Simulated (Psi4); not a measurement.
# C3N2 (SMILES N#C[C]C#N) at USVWN5/aug-cc-pVDZ

Aim: the vertical electron affinity of C3N2 at USVWN5/aug-cc-pVDZ, from 2 runs. 

The calculation is run with Psi4 1.11.

3 further runs of the same task are left out: 3 set aside as unsound or not needed.

### Step 1. The system as given

C3N2 has 5 atoms, charge 0, and is taken as a triplet. As SMILES, `N#C[C]C#N`. The shape is that of a GFN2-xTB optimisation.

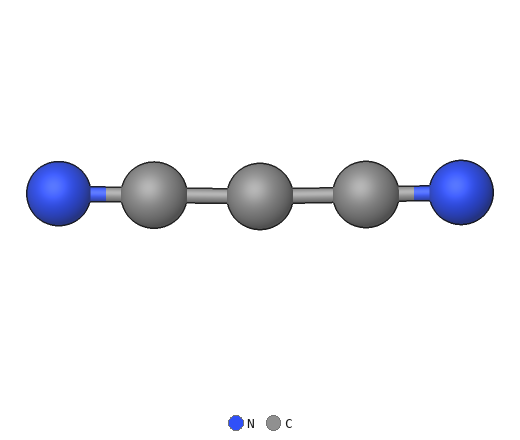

The structure, seen from a chosen angle (nitrogen blue, carbon grey).

### Step 2. Energy and forces at USVWN5/aug-cc-pVDZ

run.py reads:

```python
import psi4

psi4.set_memory('1600 MB')
psi4.set_num_threads(1)
psi4.core.set_output_file('psi4.out', False)

mol = psi4.geometry("""
0 3
N      1.532090    -0.692390     1.823170
C      0.795650    -0.360720     0.970750
C     -0.020320     0.001870     0.017360
C     -0.802850     0.361180    -0.964270
N     -1.504560     0.690070    -1.847020
units angstrom
symmetry c1
no_reorient
no_com
""")

psi4.set_options({
    'basis': 'aug-cc-pVDZ',
    'reference': 'uks',
    'puream': True,
    'e_convergence': 1e-09,
    'd_convergence': 1e-08,
    'scf_type': 'pk',
    'dft_radial_points': 99,
    'dft_spherical_points': 590,
    'maxiter': 200,
})

e_tot, wfn = psi4.gradient('scf', dft_functional={"name": "SVWN5", "x_functionals": {"LDA_X": {}}, "c_functionals": {"LDA_C_VWN": {}}}, return_wfn=True)
print('gradient / Eh bohr^-1')
print(e_tot.np.round(6))
print(f'energy = {wfn.energy():.10f} Eh')
```

Command:

```bash
$ python run.py
```

psi4.out:

```text
[...]
  Running in c1 symmetry.
[...]
  Nuclear repulsion =  109.204505553088751
[...]
  Multiplicity = 3
[...]
  Nalpha       = 17
  Nbeta        = 15
[...]
    Number of basis functions: 115
[...]
   @UKS iter   1:  -221.51584138776701   -4.24848e-01   5.77534e-03 DIIS/ADIIS
[...]
   @UKS iter  14:  -221.77062917678347   -4.63274e-12   4.31629e-09 DIIS
[...]
   @S^2 Observed:                2.017756920E+00
[...]
    Orbital Energies [Eh]
    ---------------------
    Alpha Occupied:
       1A    -13.943761     2A    -13.943651     3A     -9.919437
       4A     -9.890496     5A     -9.890380     6A     -0.902597
       7A     -0.896326     8A     -0.780566     9A     -0.655585
      10A     -0.435972    11A     -0.435970    12A     -0.384382
      13A     -0.382953    14A     -0.382946    15A     -0.380692
      16A     -0.274184    17A     -0.274150
    Alpha Virtual:
      18A     -0.079942    19A     -0.079918    20A     -0.022233
      21A      0.017227    22A      0.027756    23A      0.027757
      24A      0.050374    25A      0.070851    26A      0.071890
[...]
  @UKS Final Energy:  -221.77062917678347
   => Energetics <=
    Nuclear Repulsion Energy =            109.2045055530887510
    One-Electron Energy =                -516.1068272878490006
    Two-Electron Energy =                 213.0812400577972312
    DFT Exchange-Correlation Energy =     -27.9495474998204827
    Empirical Dispersion Energy =           0.0000000000000000
    VV10 Nonlocal Energy =                  0.0000000000000000
    Total Energy =                       -221.7706291767834728
[...]
 Multipole Moments:
 ------------------------------------------------------------------------------------
     Multipole            Electronic (a.u.)      Nuclear  (a.u.)        Total (a.u.)
 ------------------------------------------------------------------------------------
 L = 1.  Multiply by 2.5417464519 to convert [e a0] to [Debye]
 Dipole X            :         -0.0719986            0.0521375           -0.0198610
 Dipole Y            :          0.0059938           -0.0042708            0.0017231
 Dipole Z            :          0.0619609           -0.0451834            0.0167775
 Magnitude           :                                                    0.0260560
[...]
  -Total Gradient:
     Atom            X                  Y                   Z
    ------   -----------------  -----------------  -----------------
       1       -0.030283112162     0.013522115641    -0.035551586027
       2        0.020473865347    -0.008967870485     0.024029785887
       3        0.000027358567     0.000089775512    -0.000501731248
       4       -0.019120864791     0.008627776751    -0.024019283746
       5        0.028903171353    -0.013271827964     0.036042439908
[...]
```

Standard output:

```text
gradient / Eh bohr^-1
[[-3.0283e-02  1.3522e-02 -3.5552e-02]
 [ 2.0474e-02 -8.9680e-03  2.4030e-02]
 [ 2.7000e-05  9.0000e-05 -5.0200e-04]
 [-1.9121e-02  8.6280e-03 -2.4019e-02]
 [ 2.8903e-02 -1.3272e-02  3.6042e-02]]
energy = -221.7706291768 Eh
```

It took 41 s on 1 thread of Intel Xeon Platinum 8124M at 3.00GHz (Skylake/Cascade Lake), shared host; peak memory 0.67 GiB.

### Step 3. The doublet anion: the energy at USVWN5/aug-cc-pVDZ

calc.dat reads:

```
memory 1.6 GB

molecule m {
  -1 2
  N      1.532090    -0.692390     1.823170
  C      0.795650    -0.360720     0.970750
  C     -0.020320     0.001870     0.017360
  C     -0.802850     0.361180    -0.964270
  N     -1.504560     0.690070    -1.847020
  units angstrom
  symmetry c1
}

set {
  basis aug-cc-pVDZ
  reference uks
  puream true
  e_convergence 1e-09
  d_convergence 1e-08
  scf_type pk
  dft_radial_points 99
  dft_spherical_points 590
  maxiter 200
}

result, w = energy('scf', dft_functional={"name": "SVWN5", "x_functionals": {"LDA_X": {}}, "c_functionals": {"LDA_C_VWN": {}}}, return_wfn=True)
oeprop(w, 'QUADRUPOLE', 'MAYER_INDICES', 'WIBERG_LOWDIN_INDICES')
print_variables()
```

Command:

```bash
$ psi4 -i calc.dat -o calc.out -n 1
```

calc.out:

```text
[...]
  Running in c1 symmetry.
[...]
  Nuclear repulsion =  109.204505553088751
[...]
  Multiplicity = 2
[...]
  Nalpha       = 17
  Nbeta        = 16
[...]
    Number of basis functions: 115
[...]
   @UKS iter   1:  -221.42205133453328   -3.31058e-01   7.54275e-03 ADIIS/DIIS
[...]
   @UKS iter  15:  -221.88315021551671   -1.79057e-12   5.40659e-09 DIIS
[...]
   @S^2 Observed:                7.545499030E-01
[...]
    Orbital Energies [Eh]
    ---------------------
    Alpha Occupied:
       1A    -13.680028     2A    -13.680009     3A     -9.650456
       4A     -9.650318     5A     -9.633157     6A     -0.651210
       7A     -0.645425     8A     -0.516027     9A     -0.396425
      10A     -0.194999    11A     -0.181624    12A     -0.150563
      13A     -0.147210    14A     -0.146603    15A     -0.135399
      16A     -0.027373    17A     -0.008460
    Alpha Virtual:
      18A      0.130825    19A      0.147939    20A      0.151516
      21A      0.160434    22A      0.161816    23A      0.161950
      24A      0.174487    25A      0.210600    26A      0.212374
[...]
  @UKS Final Energy:  -221.88315021551671
   => Energetics <=
    Nuclear Repulsion Energy =            109.2045055530887510
    One-Electron Energy =                -524.0395414817189703
    Two-Electron Energy =                 221.2015816895725777
    DFT Exchange-Correlation Energy =     -28.2496959764590798
    Empirical Dispersion Energy =           0.0000000000000000
    VV10 Nonlocal Energy =                  0.0000000000000000
    Total Energy =                       -221.8831502155167072
[...]
 Multipole Moments:
 ------------------------------------------------------------------------------------
     Multipole            Electronic (a.u.)      Nuclear  (a.u.)        Total (a.u.)
 ------------------------------------------------------------------------------------
 L = 1.  Multiply by 2.5417464519 to convert [e a0] to [Debye]
 Dipole X            :         -0.0076435           -0.0000749           -0.0077185
 Dipole Y            :          0.0003631            0.0000063            0.0003694
 Dipole Z            :          0.0082957            0.0000649            0.0083606
 Magnitude           :                                                    0.0113847
 L = 2.  Multiply by 1.3450342976 to convert [e a0^2] to [Debye ang]
 Quadrupole XX       :       -175.5142255          142.6469696          -32.8672559
 Quadrupole XY       :         69.3775799          -64.8344533            4.5431266
[...]
```

Run time: 26 s. Hardware: 1 thread of Intel Xeon Platinum 8124M at 3.00GHz (Skylake/Cascade Lake), shared host; peak memory 0.68 GiB.

### Step 4. Results

Level: USVWN5/aug-cc-pVDZ.

```
                                         quantity          value
                       triplet C3N2: total energy  -221.77063 Eh
                      triplet C3N2: dipole moment         0.07 D
 triplet C3N2: HOMO energy (highest over α and β)       -7.46 eV
  triplet C3N2: LUMO energy (lowest over α and β)       -6.25 eV
                               triplet C3N2: ⟨S²⟩          2.018
           triplet C3N2: largest force on an atom     2.500 eV/Å
                      doublet anion: total energy  -221.88315 Eh
doublet anion: HOMO energy (highest over α and β)        0.06 eV
 doublet anion: LUMO energy (lowest over α and β)        0.08 eV
                              doublet anion: ⟨S²⟩          0.755
vertical electron affinity (to the doublet anion)       3.062 eV
```

What this shows: At fixed nuclei the extra electron is bound by 3.06 eV (295 kJ/mol). The largest force (triplet C3N2) is 2.50 eV/Å: the shape isn't a stationary point for this species at this level. The HOMO (doublet anion) lies at positive energy, 0.06 eV, as semi-local functionals often give for anions; only total energies tell whether the electron is bound.
